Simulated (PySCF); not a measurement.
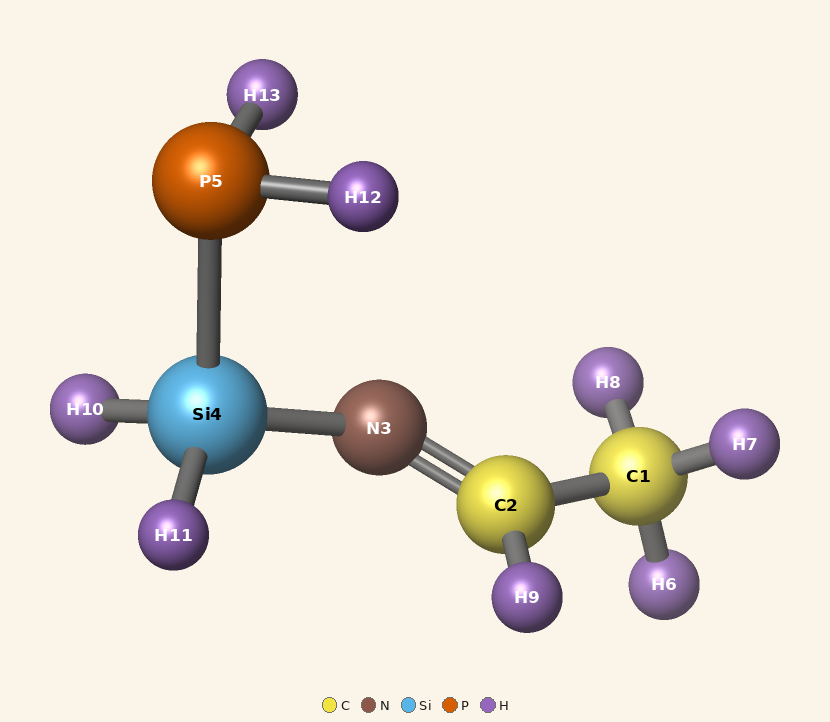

The computed structure is the end point of a GFN2-xTB optimisation. No frequency run is at hand to confirm it as a minimum. Method: B3LYP/pcJ-1 indirect spin-spin coupling, non-relativistic, gas phase (PySCF 2.14.0). Isotopes: 13C, 1H, 15N, 31P, 29Si.

Give the spin–spin coupling constants of these pairs, with the number of bonds between them: N3/Si4, Si4/H10, Si4/H11, P5/H10, C2/P5, N3/H8, Si4/H9.

```csv
pair,bonds apart,J (Hz)
"N3, Si4",1,−4.5
"Si4, H10",1,−246.3
"Si4, H11",1,−209.2
"P5, H10",2,29.4
"C2, P5",3,−1.1
"N3, H8",3,−3.0
"Si4, H9",3,−13.0
```

The geometry is semi-empirical. Around P, Si such bond lengths and angles can be off by a tenth of an ångström or more and by several degrees, and values that hang on the shape move with them.

Cost: the B3LYP/pcJ-1 indirect spin-spin coupling run behind this (13 atoms in its input) needed 55 s of wall time on one thread of Arm Neoverse V1, with a peak memory of 0.88 GiB. The host was shared with other jobs.
